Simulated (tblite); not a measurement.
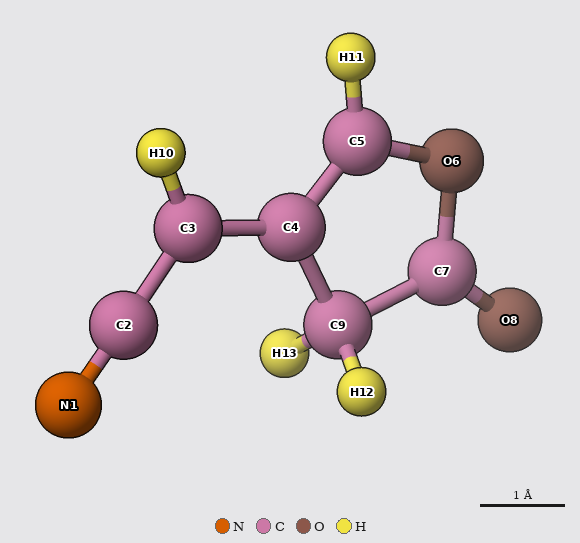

Starting structure of C6H4NO2 (multiplicity 2). Style: ball-and-stick. Shown at a tilt.

These are results of GFN2-xTB geometry optimisation, gas phase (tblite), not measurements.

```xyz
13

N     2.9111   -1.9926    0.0393
C     2.3374   -0.9877    0.2159
C     1.6533    0.2185    0.4518
C     0.2329    0.3570    0.2195
C    -0.5017    1.4365    0.4154
O    -1.8511    1.3207    0.1264
C    -1.9747    0.0134   -0.2763
O    -3.0358   -0.4820   -0.6060
C    -0.6534   -0.7382   -0.2461
H     2.2089    1.0743    0.8026
H    -0.2068    2.4172    0.7432
H    -0.4050   -1.0731   -1.2537
H    -0.7194   -1.5635    0.4717
```

What does the optimiser find from here?

Answer. After 23 geometry steps the energy has fallen by 30.0 kJ/mol. The atom that moves furthest after the best rigid fit is O6 (0.069 Å). Largest moves by element: O 0.069 Å, H 0.054 Å, N 0.049 Å, C 0.047 Å. Among the contacts that change: C3–C4 1.446 → 1.385 Å, C4–C5 1.320 → 1.376 Å, C5–O6 1.385 → 1.349 Å, C7–O8 1.217 → 1.191 Å. Among the angles between lasting bonds that change: C5–O6–C7 103.2° → 109.7°, H12–C9–H13 112.8° → 107.1°, O8–C7–C9 124.2° → 129.5°. Cost: 0.1 s on 1 thread of Arm Neoverse V2 (shared host).

Final geometry:

```xyz
13

N     2.8751   -1.9590    0.0390
C     2.3139   -0.9686    0.2255
C     1.6387    0.2191    0.4471
C     0.2753    0.3433    0.2355
C    -0.4957    1.4687    0.4182
O    -1.7982    1.2761    0.1243
C    -1.9930   -0.0202   -0.2842
O    -3.0639   -0.4354   -0.6004
C    -0.6549   -0.7331   -0.2435
H     2.2122    1.0651    0.7947
H    -0.2176    2.4507    0.7510
H    -0.3958   -1.1145   -1.2332
H    -0.7003   -1.5916    0.4296
```

After the run, drawn alike:

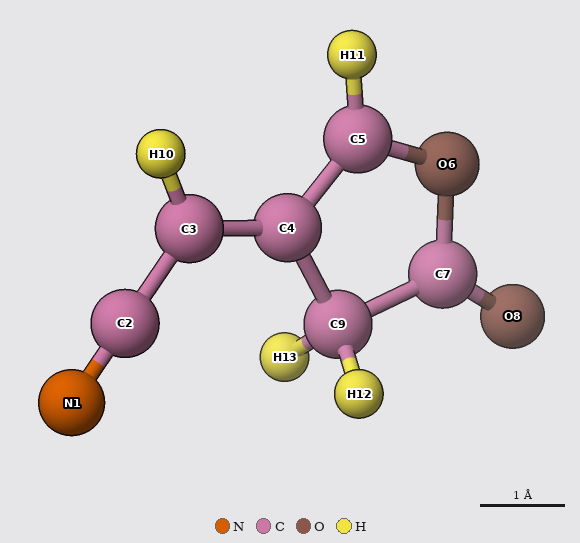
